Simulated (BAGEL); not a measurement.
**One shape, several levels: doublet C2H4FGa+**

Wanted: a comparison of 4 runs (ROHF/6-31G*, UHF/6-31G*, ROHF/cc-pVDZ, UHF/cc-pVDZ) of doublet C2H4FGa+. 

The calculation is run with BAGEL 1.2.2.

4 further runs of the same task are left out: 2 that didn't finish, 2 set aside as unsound or not needed.

**1. Starting point**

C2H4FGa+: 8 atoms, total charge +1, spin state doublet. SMILES of the parent species: `C=[CH][GaH][F]`. Geometry: relaxed at PBE0-D4/def2-TZVP. That shape belongs to the parent species and isn't relaxed for this state.

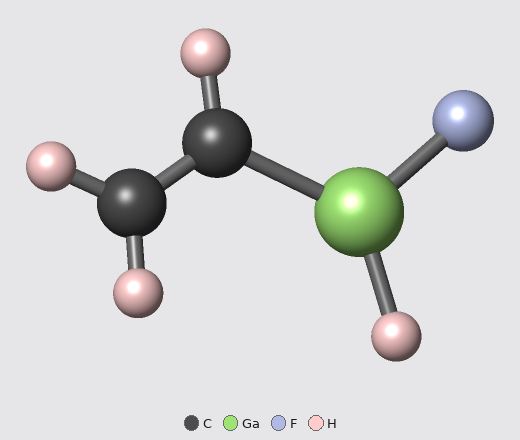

The structure, seen from a chosen angle (carbon dark grey, gallium green, fluorine light blue, hydrogen pink).

**2. The energy at ROHF/6-31G(d) (density fitting with qzvpp-jkfit, spherical functions) (run 1)**

Contents of job.json:

```json
{ "bagel": [

{
  "title": "molecule",
  "basis": "6-31gs.json",
  "df_basis": "qzvpp-jkfit",
  "angstrom": true,
  "geometry": [
    { "atom": "C", "xyz": [      -0.837100,       1.175400,       0.060900 ] },
    { "atom": "C", "xyz": [       0.342600,       0.569500,      -0.065000 ] },
    { "atom": "Ga", "xyz": [       0.481700,      -1.360200,      -0.007600 ] },
    { "atom": "F", "xyz": [       2.110500,      -2.006100,      -0.199600 ] },
    { "atom": "H", "xyz": [      -1.762100,       0.620500,       0.200100 ] },
    { "atom": "H", "xyz": [      -0.941100,       2.257800,       0.031600 ] },
    { "atom": "H", "xyz": [       1.232300,       1.179600,      -0.202300 ] },
    { "atom": "H", "xyz": [      -0.626900,      -2.436700,       0.182000 ] }
  ]
},

{ "title": "rohf", "charge": 1, "nopen": 1 },

{ "title": "print", "file": "orbitals.molden", "orbitals": true }

]}
```

The basis set 6-31G* is read from a file made from the Basis Set Exchange's data (not shown).

On the command line:

```sh
BAGEL_NUM_THREADS=1 BAGEL job.json > job.out
```

What it wrote:

```text
* using 1 threads per process

  ===============================================================
  ===============================================================

  *** Geometry ***

  { "atom" : "C", "xyz" : [     -1.581890,      2.221184,      0.115084 ] },
  { "atom" : "C", "xyz" : [      0.647420,      1.076199,     -0.122832 ] },
  { "atom" : "Ga", "xyz" : [      0.910281,     -2.570405,     -0.014362 ] },
  { "atom" : "F", "xyz" : [      3.988267,     -3.790980,     -0.377189 ] },
  { "atom" : "H", "xyz" : [     -3.329886,      1.172575,      0.378134 ] },
  { "atom" : "H", "xyz" : [     -1.778421,      4.266624,      0.059715 ] },
  { "atom" : "H", "xyz" : [      2.328710,      2.229121,     -0.382292 ] },
  { "atom" : "H", "xyz" : [     -1.184669,     -4.604696,      0.343930 ] },

  Number of auxiliary basis functions:      565

  Since a DF basis is specified, we compute 2- and 3-index integrals:
    o Being stored without compression. Storage requirement is 0.030 GB

  Number of basis functions:       82
  Number of electrons      :       56

    * METHOD: MOLECULE                             0.37

  *** Open-shell HF ***

  === Nuclear Repulsion ===
   246.7544506009

      * DIIS with orbital gradients will be used.

  === ROHF iteration (6-31gs.json) ===
      0      -2099.85064157          0.03968101           0.19
      1      -2099.96295732          0.03147458           0.19
      2      -2100.01992638          0.02315888           0.20
      3      -2100.08435482          0.00230368           0.20
      4      -2100.08683833          0.00155736           0.19
      5      -2100.08836514          0.00097257           0.19
      6      -2100.08920592          0.00038653           0.20
      7      -2100.08960536          0.00016925           0.20
      8      -2100.08968855          0.00007815           0.20
      9      -2100.08971724          0.00003007           0.20
[... 24 lines of this table left out ...]
     34      -2100.08973115          0.00000002           0.19
     35      -2100.08973115          0.00000001           0.20
     36      -2100.08973115          0.00000001           0.20
     37      -2100.08973115          0.00000001           0.20
    * SCF iteration converged.

    * S^2 (ROHF) is 0.7500

    * Permanent dipole moment:
           (    1.950731,    -2.124157,    -0.174199) a.u.

    * METHOD: ROHF                                 7.69

    * METHOD: PRINT                                0.02

  ===============================================================
```

Run time: 8.4 s. Hardware: 1 thread of Arm Neoverse V1, shared host; peak memory 0.14 GiB.

**3. A single-point energy at UHF/6-31G(d) (density fitting with qzvpp-jkfit, spherical functions) (run 2)**

Contents of job.json:

```json
{ "bagel" : [

{
  "title" : "molecule",
  "basis" : "6-31gs.json",
  "df_basis" : "qzvpp-jkfit",
  "angstrom" : true,
  "geometry" : [
    { "atom" : "C", "xyz" : [   -0.837100,    1.175400,    0.060900 ] },
    { "atom" : "C", "xyz" : [    0.342600,    0.569500,   -0.065000 ] },
    { "atom" : "Ga", "xyz" : [    0.481700,   -1.360200,   -0.007600 ] },
    { "atom" : "F", "xyz" : [    2.110500,   -2.006100,   -0.199600 ] },
    { "atom" : "H", "xyz" : [   -1.762100,    0.620500,    0.200100 ] },
    { "atom" : "H", "xyz" : [   -0.941100,    2.257800,    0.031600 ] },
    { "atom" : "H", "xyz" : [    1.232300,    1.179600,   -0.202300 ] },
    { "atom" : "H", "xyz" : [   -0.626900,   -2.436700,    0.182000 ] }
  ]
},
{ "title" : "uhf", "charge" : 1, "nopen" : 1 },
{ "title" : "print", "file" : "orbitals.molden", "orbitals" : true }

]}
```

The basis set 6-31G* is read from a file made from the Basis Set Exchange's data (not shown).

On the command line:

```sh
BAGEL_NUM_THREADS=1 BAGEL job.json > job.out
```

What it wrote:

```text
* using 1 threads per process

  ===============================================================
  ===============================================================

  *** Geometry ***

  { "atom" : "C", "xyz" : [     -1.581890,      2.221184,      0.115084 ] },
  { "atom" : "C", "xyz" : [      0.647420,      1.076199,     -0.122832 ] },
  { "atom" : "Ga", "xyz" : [      0.910281,     -2.570405,     -0.014362 ] },
  { "atom" : "F", "xyz" : [      3.988267,     -3.790980,     -0.377189 ] },
  { "atom" : "H", "xyz" : [     -3.329886,      1.172575,      0.378134 ] },
  { "atom" : "H", "xyz" : [     -1.778421,      4.266624,      0.059715 ] },
  { "atom" : "H", "xyz" : [      2.328710,      2.229121,     -0.382292 ] },
  { "atom" : "H", "xyz" : [     -1.184669,     -4.604696,      0.343930 ] },

  Number of auxiliary basis functions:      565

  Since a DF basis is specified, we compute 2- and 3-index integrals:
    o Being stored without compression. Storage requirement is 0.030 GB

  Number of basis functions:       82
  Number of electrons      :       56

    * METHOD: MOLECULE                             0.38

  *** Open-shell HF ***

  === Nuclear Repulsion ===
   246.7544506009

      * DIIS with orbital gradients will be used.

  === UHF iteration (6-31gs.json) ===
      0      -2099.85064157          0.03968101           0.21
      1      -2099.96997406          0.03149886           0.21
      2      -2100.02917153          0.02308467           0.20
      3      -2100.09292921          0.00204466           0.20
      4      -2100.09529559          0.00119196           0.21
      5      -2100.09629140          0.00061832           0.21
      6      -2100.09689334          0.00018716           0.21
      7      -2100.09716044          0.00010298           0.20
      8      -2100.09733896          0.00008509           0.20
      9      -2100.09757677          0.00007863           0.20
[... 25 lines of this table left out ...]
     35      -2100.09871817          0.00000003           0.20
     36      -2100.09871817          0.00000002           0.20
     37      -2100.09871817          0.00000001           0.20
     38      -2100.09871817          0.00000001           0.20
    * SCF iteration converged.

    * S^2 (UHF) is 0.9320

    * Permanent dipole moment:
           (    1.917104,    -1.860495,    -0.181303) a.u.

    * METHOD: UHF                                  8.27

    * METHOD: PRINT                                0.02

  ===============================================================
```

Wall time 9 s (1 thread of Arm Neoverse V1, shared host); peak memory 0.14 GiB.

Run 3 isn't shown in full; the table further down has it.

**4. The energy at UHF/cc-pVDZ (density fitting with qzvpp-jkfit) (run 4)**

Contents of input.json:

```json
{ "bagel": [

{
  "title": "molecule",
  "basis": "cc-pvdz.json",
  "df_basis": "qzvpp-jkfit",
  "angstrom": true,
  "geometry": [
    { "atom": "C", "xyz": [      -0.837100,       1.175400,       0.060900 ] },
    { "atom": "C", "xyz": [       0.342600,       0.569500,      -0.065000 ] },
    { "atom": "Ga", "xyz": [       0.481700,      -1.360200,      -0.007600 ] },
    { "atom": "F", "xyz": [       2.110500,      -2.006100,      -0.199600 ] },
    { "atom": "H", "xyz": [      -1.762100,       0.620500,       0.200100 ] },
    { "atom": "H", "xyz": [      -0.941100,       2.257800,       0.031600 ] },
    { "atom": "H", "xyz": [       1.232300,       1.179600,      -0.202300 ] },
    { "atom": "H", "xyz": [      -0.626900,      -2.436700,       0.182000 ] }
  ]
},

{ "title": "uhf", "charge": 1, "nopen": 1 },

{ "title": "print", "file": "orbitals.molden", "orbitals": true }

]}
```

The basis set cc-pVDZ is read from a file made from the Basis Set Exchange's data (not shown).

On the command line:

```sh
BAGEL_NUM_THREADS=1 BAGEL input.json > input.out
```

What it wrote:

```text
* using 1 threads per process

  ===============================================================
  ===============================================================

  *** Geometry ***

  { "atom" : "C", "xyz" : [     -1.581890,      2.221184,      0.115084 ] },
  { "atom" : "C", "xyz" : [      0.647420,      1.076199,     -0.122832 ] },
  { "atom" : "Ga", "xyz" : [      0.910281,     -2.570405,     -0.014362 ] },
  { "atom" : "F", "xyz" : [      3.988267,     -3.790980,     -0.377189 ] },
  { "atom" : "H", "xyz" : [     -3.329886,      1.172575,      0.378134 ] },
  { "atom" : "H", "xyz" : [     -1.778421,      4.266624,      0.059715 ] },
  { "atom" : "H", "xyz" : [      2.328710,      2.229121,     -0.382292 ] },
  { "atom" : "H", "xyz" : [     -1.184669,     -4.604696,      0.343930 ] },

  Number of auxiliary basis functions:      565

  Since a DF basis is specified, we compute 2- and 3-index integrals:
    o Being stored without compression. Storage requirement is 0.036 GB

  Number of basis functions:       89
  Number of electrons      :       56

    * METHOD: MOLECULE                             0.37

  *** Open-shell HF ***

  === Nuclear Repulsion ===
   246.7544506009

      * DIIS with orbital gradients will be used.

  === UHF iteration (cc-pvdz.json) ===
      0      -2100.12671954          0.02800670           0.22
      1      -2100.24751045          0.02173538           0.21
      2      -2100.30365293          0.01437384           0.22
      3      -2100.35906134          0.00194301           0.22
      4      -2100.36165223          0.00096248           0.22
      5      -2100.36264849          0.00047001           0.22
      6      -2100.36309440          0.00014760           0.22
      7      -2100.36329249          0.00008824           0.21
      8      -2100.36346007          0.00007366           0.22
      9      -2100.36365125          0.00006484           0.22
[... 31 lines of this table left out ...]
     41      -2100.36463526          0.00000002           0.22
     42      -2100.36463526          0.00000001           0.22
     43      -2100.36463526          0.00000001           0.22
     44      -2100.36463526          0.00000001           0.22
    * SCF iteration converged.

    * S^2 (UHF) is 0.9215

    * Permanent dipole moment:
           (    1.986285,    -1.878495,    -0.189872) a.u.

    * METHOD: UHF                                 10.19

    * METHOD: PRINT                                0.02

  ===============================================================
```

Run time: 11 s. Hardware: 1 thread of Arm Neoverse V1, shared host; peak memory 0.15 GiB.

**5. Overview of the runs**

| run | level | energy (Eh) | ⟨S²⟩ | wall time |
| --- | --- | --- | --- | --- |
| 1 | ROHF/6-31G* (density fitting with qzvpp-jkfit, spherical functions) | -2100.089731 | 0.750 | 8.4 s |
| 2 | UHF/6-31G* (density fitting with qzvpp-jkfit, spherical functions) | -2100.098718 | 0.932 | 9 s |
| 3 | ROHF/cc-pVDZ (density fitting with qzvpp-jkfit) | -2100.355601 | 0.750 | 10 s |
| 4 | UHF/cc-pVDZ (density fitting with qzvpp-jkfit) | -2100.364635 | 0.921 | 11 s |

**6. Results**

| quantity | value |
| --- | --- |
| run 4: total energy | -2100.36464 Eh |
| run 4: ⟨S²⟩ | 0.921 |

**Reading.** Spin contamination of the reference: run 2 ⟨S²⟩ = 0.93, run 4 ⟨S²⟩ = 0.92. All runs together took 38 s, the longest 11 s.
